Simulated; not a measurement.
# Sr3Hg: a trial structure relaxed, part 3 of 4

Where does Sr3Hg go from the start given, anti-AlF3 type (R-3c, No. 167)?

DFT PBE, scalar-relativistic, plane waves, PAW. Earlier steps stand in the parts before.

## (4) Relaxing cell and atoms

The input, input.yaml:

```yaml
crystal:
  lattice:
    - [3.9480155214, 2.2793878241, 7.3449889228]
    - [-3.9480155214, 2.2793878241, 7.3449889228]
    - [0.0, -4.5587756481, 7.3449889228]
  atoms:
    - { symbol: Sr, position: [0.5768965314, 0.9231034686, 0.25] }
    - { symbol: Sr, position: [0.25, 0.5768965314, 0.9231034686] }
    - { symbol: Sr, position: [0.9231034686, 0.25, 0.5768965314] }
    - { symbol: Sr, position: [0.4231034686, 0.0768965314, 0.75] }
    - { symbol: Sr, position: [0.75, 0.4231034686, 0.0768965314] }
    - { symbol: Sr, position: [0.0768965314, 0.75, 0.4231034686] }
    - { symbol: Hg, position: [0.0, 0.0, 0.0] }
    - { symbol: Hg, position: [0.5, 0.5, 0.5] }
basis:
  ecutwfc: 420
kpoints:
  mp_grid: { grid: [6, 6, 6] }
hamiltonian:
  xc: pbe
scf:
  occupations: { method: gaussian, width: 0.1 }
output:
  forces: true
  stress: true
  eigenvalues: true
relax:
  adjacent_minimum: "off"
  f_tol: 0.01
  max_steps: 80
  cell: { stress_tol: 0.05 }
```

Started as:

```
$ dft run input.yaml --threads 1 --pin off --max-ram 2560MiB --backend cpu --events-out ev --progress --plain --runs-dir out
```

The program printed:

```text
Warning: RAYON_NUM_THREADS=1 ignored (pool sized by the plan → 1); use --threads N
Engine: dft, x86_64-unknown-linux-gnu
Pseudopotentials: kind: paw
Pseudopotential: Sr, paw, valence charge 10, recommended cutoff 420 eV (normal), Sr.paw
Pseudopotential: Hg, paw, valence charge 20, recommended cutoff 420 eV (normal), Hg.paw
Functional definition: PBE
  parameter kappa = 0.804
  parameter beta = 0.06672455060314922
  exchange = pbe_x(kappa = kappa, mu = beta*pi^2/3)
  correlation = pbe_c(beta = beta)
Crystal: 8 atoms, lattice volume = 396.588 Å³
Basis set: ecut = 420 eV, 7777 PW (Γ), exchange–correlation on 120×120×120 points (8 copies of the dense FFT grid, shifted against one another)
Bands: 60, of which v1, the nominal top of the filled ones, is band 50 counted from 1 (49 counted from 0)
Symmetry: 12 space group operations
Space group: R-3c (ITA 167), of the structure as read, at distance tolerance 7.3e-5 Å
k-points: 32 of 216
Non-local potential: Sr, projectors of the file, l = 0: 3, l = 1: 2, l = 2: 2
Non-local potential: Hg, projectors of the file, l = 0: 3, l = 1: 2, l = 2: 2, l = 3: 1
PAW form: soft (Blöchl's): semilocal exchange-correlation on the pseudo side does not see the compensation charge
PAW one-centre angular grid: Sr, 110 points (default); XC on 64 Gauss nodes
PAW one-centre angular grid: Hg, 590 points (default); XC on 64 Gauss nodes
Initial density: superposition of atomic densities (neutral atoms: chi_scale 0, normalization atom), corrected by the library's trained network
Initial wavefunctions: pseudopotential atomic-orbital guess
Functional: x = pbe(κ = 0.804, μ = 0.2195149727645171), c = pbe(β = 0.06672455060314922)
SCF iter   1: F=—  HF=-48894.013329 eV  |F-HF|=—  |Δ(HF+E_count)|=         —  Δρ=1.05e-3  dr2=9.57e-3  ethr=1.77e-3  ⟨swp⟩=13.6  Hψ=10124  notcnv=0
preconditioner: auto → Kerker (q_TF=auto, 2.169 Å⁻¹)  [metal: Δε(μ)=0.031 eV  Ē_g=6.007 eV  σ=0.100 eV  W_gap=0.17  n_scr=64 (ndim 8)  ℏωp=11.2 eV  f_vac=0.000  D(μ)=9.31/eV (n_scr^D=58)]
SCF iter   2: F=—  HF=-48894.024573 eV  |F-HF|=—  |Δ(HF+E_count)|=   1.12e-2  Δρ=8.06e-4  dr2=8.16e-3  ethr=9.57e-6  ⟨swp⟩=3.1  Hψ=3713  notcnv=0
SCF iter   3: F=—  HF=-48894.024161 eV  |F-HF|=—  |Δ(HF+E_count)|=   4.12e-4  Δρ=3.48e-4  dr2=1.37e-3  ethr=8.16e-6  ⟨swp⟩=2.0  Hψ=2018  notcnv=0
SCF iter   4: F=—  HF=-48894.024192 eV  |F-HF|=—  |Δ(HF+E_count)|=   3.14e-5  Δρ=1.51e-4  dr2=2.61e-4  ethr=1.37e-6  ⟨swp⟩=2.0  Hψ=2125  notcnv=0
SCF iter   5: F=—  HF=-48894.024201 eV  |F-HF|=—  |Δ(HF+E_count)|=   8.70e-6  Δρ=1.29e-4  dr2=1.35e-4  ethr=2.61e-7  ⟨swp⟩=2.9  Hψ=3569  notcnv=0
SCF iter   6: F=—  HF=-48894.024180 eV  |F-HF|=—  |Δ(HF+E_count)|=   2.15e-5  Δρ=5.55e-5  dr2=4.50e-5  ethr=1.35e-7  ⟨swp⟩=1.3  Hψ=2242  notcnv=0
SCF iter   7: F=—  HF=-48894.023826 eV  |F-HF|=—  |Δ(HF+E_count)|=   3.54e-4  Δρ=2.42e-5  dr2=8.68e-6  ethr=4.50e-8  ⟨swp⟩=1.7  Hψ=1894  notcnv=0
SCF iter   8: F=—  HF=-48894.023824 eV  |F-HF|=—  |Δ(HF+E_count)|=   1.38e-6  Δρ=7.24e-6  dr2=5.75e-7  ethr=8.68e-9  ⟨swp⟩=2.0  Hψ=2049  notcnv=0
SCF iter   9: F=—  HF=-48894.023824 eV  |F-HF|=—  |Δ(HF+E_count)|=   5.39e-8  Δρ=3.11e-6  dr2=1.15e-7  ethr=5.75e-10  ⟨swp⟩=1.5  Hψ=1896  notcnv=0
SCF iter  10: F=-48894.023824 eV  HF=-48894.023824 eV  |F-HF|=4.15e-10  |Δ(HF+E_count)|=   1.77e-8  Δρ=3.30e-7  dr2=1.03e-9  ethr=1.00e-10  ⟨swp⟩=12.6  Hψ=8851  notcnv=0
SCF 1 converged in 10 iterations: F = -48894.023824 eV  dr2 = 1.03e-9
relax step   1: F+E_penalty+E_count = -48894.02382439 eV  Δ(F+E_penalty+E_count) = +0.000e0 eV  max|allowed force component| = 3.981e-2 eV/Å  Δτ_max = 0.0000 Å  P = +0.008 GPa  Ω = 396.588 Å³  (10 SCF iters, dr2 threshold 1.00e-7 eV, accepted)
Crystal: 8 atoms, lattice volume = 392.026 Å³
Basis set: ecut = 420 eV, 7669 PW (Γ), exchange–correlation on 120×120×120 points (8 copies of the dense FFT grid, shifted against one another)
Initial density: handed on by an earlier stage of this run
Initial wavefunctions: those handed on with the density
iter 1 solved again at ethr=4.83e-5 eV; its pass at ethr=3.10e-3 eV (dr2=4.83e-2 eV) is discarded
SCF iter   1: F=—  HF=-48894.038046 eV  |F-HF|=—  |Δ(HF+E_count)|=         —  Δρ=1.60e-3  dr2=5.15e-2  ethr=4.83e-5  ⟨swp⟩=1.9  Hψ=9856  notcnv=0
preconditioner: auto → Kerker (q_TF=auto, 2.173 Å⁻¹)  [metal: Δε(μ)=0.020 eV  Ē_g=5.904 eV  σ=0.100 eV  W_gap=0.11  n_scr=64 (ndim 8)  ℏωp=11.3 eV  f_vac=0.000  D(μ)=9.30/eV (n_scr^D=58)]
SCF iter   2: F=—  HF=-48894.030709 eV  |F-HF|=—  |Δ(HF+E_count)|=   7.34e-3  Δρ=9.17e-4  dr2=1.69e-2  ethr=4.83e-5  ⟨swp⟩=1.0  Hψ=1920  notcnv=0
SCF iter   3: F=—  HF=-48894.027099 eV  |F-HF|=—  |Δ(HF+E_count)|=   3.61e-3  Δρ=1.34e-4  dr2=1.12e-4  ethr=1.69e-5  ⟨swp⟩=2.0  Hψ=2153  notcnv=0
SCF iter   4: F=—  HF=-48894.027138 eV  |F-HF|=—  |Δ(HF+E_count)|=   3.93e-5  Δρ=7.76e-5  dr2=2.55e-5  ethr=1.12e-7  ⟨swp⟩=3.0  Hψ=3801  notcnv=0
SCF iter   5: F=—  HF=-48894.026799 eV  |F-HF|=—  |Δ(HF+E_count)|=   3.40e-4  Δρ=3.01e-5  dr2=3.99e-6  ethr=2.55e-8  ⟨swp⟩=3.0  Hψ=4044  notcnv=0
SCF iter   6: F=—  HF=-48894.026798 eV  |F-HF|=—  |Δ(HF+E_count)|=   6.32e-7  Δρ=1.22e-5  dr2=6.10e-7  ethr=3.99e-9  ⟨swp⟩=2.0  Hψ=2243  notcnv=0
SCF iter   7: F=-48894.026798 eV  HF=-48894.026798 eV  |F-HF|=3.26e-9  |Δ(HF+E_count)|=   6.77e-8  Δρ=1.67e-6  dr2=2.13e-8  ethr=9.91e-11  ⟨swp⟩=9.3  Hψ=9552  notcnv=0
SCF 2 converged in 7 iterations: F = -48894.026798 eV  dr2 = 2.13e-8
relax step   2: F+E_penalty+E_count = -48894.02679817 eV  Δ(F+E_penalty+E_count) = -2.974e-3 eV  max|allowed force component| = 2.840e-2 eV/Å  Δτ_max = 0.0417 Å  P = +0.073 GPa  Ω = 392.026 Å³  energy of the carried Pulay correction = +2.209e-4 eV  (7 SCF iters, dr2 threshold 9.91e-8 eV, accepted)
Crystal: 8 atoms, lattice volume = 394.724 Å³
Basis set: ecut = 420 eV, 7741 PW (Γ), exchange–correlation on 120×120×120 points (8 copies of the dense FFT grid, shifted against one another)
iter 1 solved again at ethr=8.67e-6 eV; its pass at ethr=3.10e-3 eV (dr2=8.67e-3 eV) is discarded
SCF iter   1: F=—  HF=-48894.031597 eV  |F-HF|=—  |Δ(HF+E_count)|=         —  Δρ=7.31e-4  dr2=1.15e-2  ethr=8.67e-6  ⟨swp⟩=3.0  Hψ=9889  notcnv=0
preconditioner: auto → Kerker (q_TF=auto, 2.170 Å⁻¹)  [metal: Δε(μ)=0.037 eV  Ē_g=6.008 eV  σ=0.100 eV  W_gap=0.21  n_scr=64 (ndim 8)  ℏωp=11.2 eV  f_vac=0.000  D(μ)=9.16/eV (n_scr^D=58)]
SCF iter   2: F=—  HF=-48894.029904 eV  |F-HF|=—  |Δ(HF+E_count)|=   1.69e-3  Δρ=4.18e-4  dr2=3.75e-3  ethr=8.67e-6  ⟨swp⟩=1.2  Hψ=1925  notcnv=0
SCF iter   3: F=—  HF=-48894.029156 eV  |F-HF|=—  |Δ(HF+E_count)|=   7.48e-4  Δρ=5.03e-5  dr2=1.33e-5  ethr=3.75e-6  ⟨swp⟩=2.0  Hψ=2183  notcnv=0
SCF iter   4: F=—  HF=-48894.028838 eV  |F-HF|=—  |Δ(HF+E_count)|=   3.18e-4  Δρ=3.77e-5  dr2=6.28e-6  ethr=1.33e-8  ⟨swp⟩=3.6  Hψ=4544  notcnv=0
SCF iter   5: F=—  HF=-48894.028839 eV  |F-HF|=—  |Δ(HF+E_count)|=   3.77e-7  Δρ=1.90e-5  dr2=2.02e-6  ethr=6.28e-9  ⟨swp⟩=2.0  Hψ=3251  notcnv=0
SCF iter   6: F=—  HF=-48894.028838 eV  |F-HF|=—  |Δ(HF+E_count)|=   3.80e-7  Δρ=1.09e-5  dr2=5.88e-7  ethr=2.02e-9  ⟨swp⟩=1.0  Hψ=1957  notcnv=0
SCF iter   7: F=-48894.028838 eV  HF=-48894.028838 eV  |F-HF|=1.47e-8  |Δ(HF+E_count)|=   1.29e-7  Δρ=2.40e-6  dr2=2.40e-8  ethr=5.04e-11  ⟨swp⟩=6.2  Hψ=10574  notcnv=0
SCF 3 converged in 7 iterations: F = -48894.028838 eV  dr2 = 2.40e-8
relax step   3: F+E_penalty+E_count = -48894.02883804 eV  Δ(F+E_penalty+E_count) = -2.040e-3 eV  max|allowed force component| = 2.478e-3 eV/Å  Δτ_max = 0.0173 Å  P = +0.009 GPa  Ω = 394.724 Å³  energy of the carried Pulay correction = +8.995e-5 eV  (7 SCF iters, dr2 threshold 5.04e-8 eV, accepted)
[... 10 lines left out ...]
relax step   4: F+E_penalty+E_count = -48894.02914828 eV  Δ(F+E_penalty+E_count) = -3.102e-4 eV  max|allowed force component| = 1.578e-3 eV/Å  Δτ_max = 0.0018 Å  P = -0.005 GPa  Ω = 395.189 Å³  energy of the carried Pulay correction = +6.749e-5 eV  (6 SCF iters, dr2 threshold 1.14e-8 eV, accepted)
[... 13 lines left out ...]
relax step   5: F+E_penalty+E_count = -48894.02945290 eV  Δ(F+E_penalty+E_count) = -3.046e-4 eV  max|allowed force component| = 1.450e-3 eV/Å  Δτ_max = 0.0020 Å  P = -0.015 GPa  Ω = 395.585 Å³  energy of the carried Pulay correction = +4.837e-5 eV  (8 SCF iters, accepted)
Initial wavefunctions: pseudopotential atomic-orbital guess (no wavefunctions were taken with the density)
iter 1 solved again at ethr=2.18e-6 eV; its pass at ethr=3.10e-3 eV (dr2=2.18e-3 eV) is discarded
SCF iter   1: F=—  HF=-48894.029580 eV  |F-HF|=—  |Δ(HF+E_count)|=         —  Δρ=5.26e-5  dr2=2.85e-7  ethr=2.18e-6  ⟨swp⟩=4.5  Hψ=15725  notcnv=0
eigensolver tolerance schedule: the retry pair's looser diagonalisation over-reported the residual by 7643.33 of it (diagonalisation noise at an unbounded share of the residual, at the tolerance the schedule requests for it); recorded, not acted on — ethr = c·dr2/N_el stays at c = 1.0e-1
preconditioner: auto → Kerker (q_TF=auto, 2.169 Å⁻¹)  [metal: Δε(μ)=0.033 eV  Ē_g=5.972 eV  σ=0.100 eV  W_gap=0.18  n_scr=64 (ndim 8)  ℏωp=11.2 eV  f_vac=0.000  D(μ)=9.11/eV (n_scr^D=58)]
SCF iter   2: F=—  HF=-48894.029363 eV  |F-HF|=—  |Δ(HF+E_count)|=   2.17e-4  Δρ=2.66e-5  dr2=7.34e-8  ethr=2.85e-10  ⟨swp⟩=3.8  Hψ=4507  notcnv=0
SCF iter   3: F=—  HF=-48894.029400 eV  |F-HF|=—  |Δ(HF+E_count)|=   3.73e-5  Δρ=1.59e-6  dr2=3.43e-9  ethr=7.34e-11  ⟨swp⟩=2.6  Hψ=3562  notcnv=0
SCF iter   4: F=—  HF=-48894.029400 eV  |F-HF|=—  |Δ(HF+E_count)|=   7.26e-8  Δρ=3.43e-7  dr2=3.18e-10  ethr=3.43e-12  ⟨swp⟩=2.0  Hψ=3250  notcnv=0
SCF iter   5: F=-48894.029400 eV  HF=-48894.029400 eV  |F-HF|=7.28e-12  |Δ(HF+E_count)|=  2.91e-11  Δρ=7.52e-8  dr2=2.33e-11  ethr=1.00e-12  ⟨swp⟩=9.3  Hψ=8618  notcnv=0
SCF 6 converged in 5 iterations: F = -48894.029400 eV  dr2 = 2.33e-11
relax step   6: F+E_penalty+E_count = -48894.02940005 eV  Δ(F+E_penalty+E_count) = +5.285e-5 eV  max|allowed force component| = 1.452e-3 eV/Å  Δτ_max = 0.0000 Å  P = -0.015 GPa  Ω = 395.585 Å³  stress off target by 1.68e-2 GPa  SCF on the basis re-selected at this cell (its energy is not comparable with the rows above)  (5 SCF iters)
basis re-selected at this cell: Δ(F+E_penalty+E_count) = +5.285e-5 eV, ΔP = -0.000 GPa vs the last step (what re-selecting the basis moved, of the pressure what is left beyond the Pulay correction that the steps carried, after the strain that the cell walked since its last selection, with what the two solves' SCF thresholds leave and, on support functions, any second-order correction that the steps lacked; it is no measure of the basis error at this ecutwfc). This SCF's stress stands 1.68e-2 GPa from its target on what of the cell is left free (relax.cell.stress_tol is 5.00e-2 GPa) and its largest allowed force component is 1.45e-3 eV/Å (relax.f_tol is 1.00e-2 eV/Å): within both
SCF converged after 5 iterations
Free energy (F): -48894.029400 eV
Harris-Foulkes:  -48894.029400 eV  (|F-HF|=7.28e-12)
Internal energy: -48893.983856 eV  (E = F + TS)
E sigma→0 (E₀):  -48894.006628 eV
Entropy (-TS):   -0.045544 eV (-5.693 meV/atom)
Fermi energy:    5.895887 eV
--- Per-component energies (eV) ---
  E_band       = -1932.745748
  E_kinetic    = 2660.648484
  E_local      = -13553.337602  (includes V_loc(G=0)·N_el)
  E_nonlocal   = 1355.352912
  E_hartree    = 5107.922007
  E_xc         = -1472.007914
  E_vxc        = -1485.030550  (∫ρ·V_xc dr)
  E_paw        = -36055.318510  (= ΣΔE_a)
  E_vpaw       = -1126.225033  (= ΣTr[D̂ρ^β])
  E_aug_tail   = 0.001837  (compensation charges beyond the density's cutoff)
  E_ewald      = -6937.245071
  E_smearing   = -0.045544  (= −TS)
  E_closure    = 0.000000  (closes the sum)
  Σ components = -48894.029400   (vs F -48894.029400, Δ=0.00e0)
--- Forces (eV/Å), atoms counted from 1 ---
  atom   1  Sr     0.00145222     0.00000000     0.00000000
  atom   2  Sr    -0.00072611     0.00125766    -0.00000000
  atom   3  Sr    -0.00072611    -0.00125766     0.00000000
  atom   4  Sr    -0.00145222    -0.00000000    -0.00000000
  atom   5  Sr     0.00072611    -0.00125766     0.00000000
  atom   6  Sr     0.00072611     0.00125766    -0.00000000
  atom   7  Hg     0.00000000     0.00000000    -0.00000000
  atom   8  Hg    -0.00000000    -0.00000000    -0.00000000
  max |Σ_I F_I| component: 9.11e-18 eV/Å
--- Stress (GPa, compression-positive) ---
       -0.016828       0.000000      -0.000000
        0.000000      -0.016828       0.000000
        0.000000       0.000000      -0.010157
  P = ⅓ Tr σ = -0.0146 GPa (-0.146 kbar)
--- Band table (eV; the first three rows and the last of 32) ---
  k-point 0: bands = ["-109.7727", "-109.7727", "-58.1881", "-58.1881", "-58.1810", "-58.1810", "-58.1810", "-58.1810", "-30.6812", "-30.6751", "-30.6736", "-30.6736", "-30.6731", "-30.6731", "-12.7419", "-12.7210", "-12.7210", "-12.7022", "-12.6916", "-12.6867", "-12.6867", "-12.6851", "-12.6748", "-12.6640", "-12.6640", "-12.6461", "-12.6461", "-12.6241", "-12.6241", "-12.6114", "-12.6105", "-12.6105", "-1.6989", "-1.6989", "-1.6251", "-1.6251", "-1.5754", "-1.5658", "-1.5649", "-1.5649", "-1.5550", "-1.5550", "0.1814", "1.1015", "4.2632", "4.3407", "5.0743", "5.0743", "5.7216", "5.7216", "5.8586", "5.8647", "5.9829", "6.0565", "6.0565", "6.8082", "6.8082", "7.0571", "7.8156", "7.8156"]
  k-point 1: bands = ["-109.7727", "-109.7727", "-58.1881", "-58.1881", "-58.1810", "-58.1810", "-58.1810", "-58.1810", "-30.6807", "-30.6750", "-30.6740", "-30.6738", "-30.6733", "-30.6731", "-12.7384", "-12.7246", "-12.7231", "-12.7031", "-12.6991", "-12.6928", "-12.6731", "-12.6706", "-12.6672", "-12.6670", "-12.6634", "-12.6481", "-12.6461", "-12.6262", "-12.6260", "-12.6188", "-12.6126", "-12.6121", "-1.6938", "-1.6932", "-1.6289", "-1.6286", "-1.5749", "-1.5667", "-1.5654", "-1.5653", "-1.5573", "-1.5571", "0.2499", "1.0460", "4.1254", "4.4495", "4.8700", "5.1083", "5.4243", "5.6365", "5.8096", "5.9342", "6.0524", "6.2724", "6.4788", "6.7714", "6.9207", "7.2086", "7.5414", "7.8982"]
  k-point 2: bands = ["-109.7727", "-109.7727", "-58.1881", "-58.1881", "-58.1810", "-58.1810", "-58.1810", "-58.1810", "-30.6792", "-30.6755", "-30.6743", "-30.6739", "-30.6736", "-30.6733", "-12.7333", "-12.7283", "-12.7233", "-12.7072", "-12.6954", "-12.6819", "-12.6809", "-12.6650", "-12.6617", "-12.6576", "-12.6542", "-12.6482", "-12.6464", "-12.6440", "-12.6282", "-12.6254", "-12.6162", "-12.6155", "-1.6794", "-1.6780", "-1.6405", "-1.6403", "-1.5735", "-1.5688", "-1.5662", "-1.5659", "-1.5618", "-1.5617", "0.4329", "0.8918", "3.9920", "4.4100", "4.7239", "5.0081", "5.2131", "5.4777", "5.9135", "6.2275", "6.3634", "6.4191", "6.7140", "6.8419", "7.1197", "7.1535", "7.4687", "7.7115"]
  k-point 31: bands = ["-109.7727", "-109.7727", "-58.1881", "-58.1881", "-58.1810", "-58.1810", "-58.1810", "-58.1810", "-30.6781", "-30.6781", "-30.6734", "-30.6734", "-30.6734", "-30.6734", "-12.7087", "-12.7087", "-12.7002", "-12.7002", "-12.7002", "-12.7002", "-12.6920", "-12.6920", "-12.6569", "-12.6569", "-12.6569", "-12.6569", "-12.6534", "-12.6534", "-12.6193", "-12.6193", "-12.6193", "-12.6193", "-1.6580", "-1.6580", "-1.6580", "-1.6580", "-1.5712", "-1.5712", "-1.5649", "-1.5649", "-1.5649", "-1.5649", "0.6261", "0.6261", "4.1262", "4.1262", "5.2487", "5.2487", "5.2487", "5.2487", "6.1838", "6.1838", "6.6693", "6.6693", "6.6693", "6.6693", "6.7069", "6.7069", "7.4249", "7.4249"]
--- Relaxed structure (5 steps of the walk, 5 accepted, 1 SCFs on fresh bases) ---
  F+E_penalty+E_count = -48894.02940005 eV   max|allowed force component| = 1.452e-3 eV/Å   (the final SCF, on the basis selected at the relaxed cell)
  cell:  # Å, volume = 395.5847 Å³
    - [3.9224261283610233, 2.2646137811025, 7.422313023493808]
    - [-3.9224261283610233, 2.2646137811025, 7.422313023493808]
    - [1.6930623860319366e-34, -4.529227562154474, 7.422313023509223]
  atoms:
    - { symbol: Sr, position: [0.5742849173362322, 0.9257150826637681, 0.2500000000000002] }
    - { symbol: Sr, position: [0.2500000000000001, 0.5742849173362321, 0.9257150826637681] }
    - { symbol: Sr, position: [0.9257150826637679, 0.24999999999999994, 0.574284917336232] }
    - { symbol: Sr, position: [0.42571508266376784, 0.07428491733623199, 0.75] }
    - { symbol: Sr, position: [0.7500000000000001, 0.42571508266376806, 0.0742849173362321] }
    - { symbol: Sr, position: [0.0742849173362321, 0.7500000000000001, 0.42571508266376806] }
    - { symbol: Hg, position: [9.202981451285649e-20, -7.617464847485362e-20, -1.5855166038513076e-20] }
    - { symbol: Hg, position: [0.5000000000000001, 0.5000000000000001, 0.5000000000000001] }
```

It took 2.3 min on 1 thread of Intel Xeon 6975P-C (Granite Rapids), shared host; peak memory 0.94 GiB.

Step by step:

| step | E - E(step 1) (eV/cell) | largest force component (eV/Å) | pressure (GPa) | volume (Å³) |
| --- | --- | --- | --- | --- |
| 1 | 0.0000 | 0.0398 | 0.01 | 396.59 |
| 2 | -0.0030 | 0.0284 | 0.07 | 392.03 |
| 3 | -0.0050 | 0.0025 | 0.01 | 394.72 |
| 4 | -0.0053 | 0.0016 | 0.00 | 395.19 |
| 5 | -0.0056 | 0.0014 | -0.01 | 395.58 |
| 6 | -0.0056 | 0.0015 | -0.01 | 395.58 |

Step 1 is the start. Step 6 repeats the geometry before it on a plane-wave basis chosen anew for that cell, so its energy need not be comparable with the rows above.

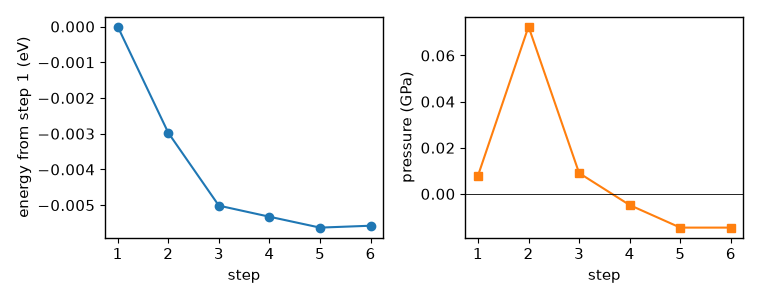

Energy and pressure along the relaxation.

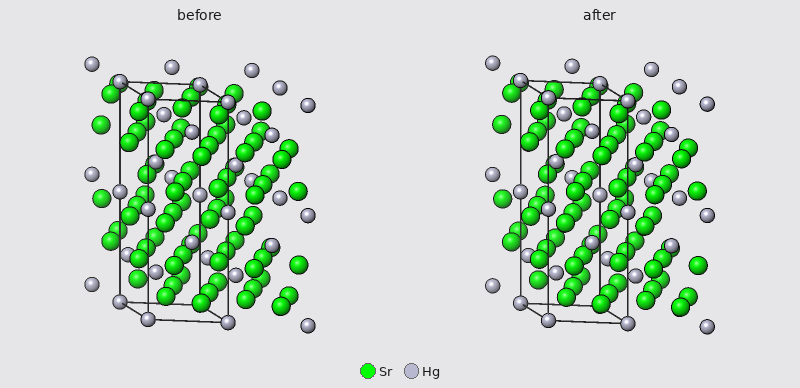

Before and after, at one scale.

Lengths and angles in the start's conventional setting:

|  | before | after | change |
| --- | --- | --- | --- |
| a (Å) | 7.896 | 7.845 | -0.6 % |
| b (Å) | 7.896 | 7.845 | -0.6 % |
| c (Å) | 22.035 | 22.267 | +1.1 % |
| volume (Å³/atom) | 49.57 | 49.45 | -0.3 % |
| shortest distance (Å) | 3.230 | 3.236 | +0.2 % |
| space group (0.01 Å) | R-3c | R-3c | same |

The run keeps the 12 symmetry operations of the start, so it could not have lowered the symmetry.

(Continued in part 4 of 4.)
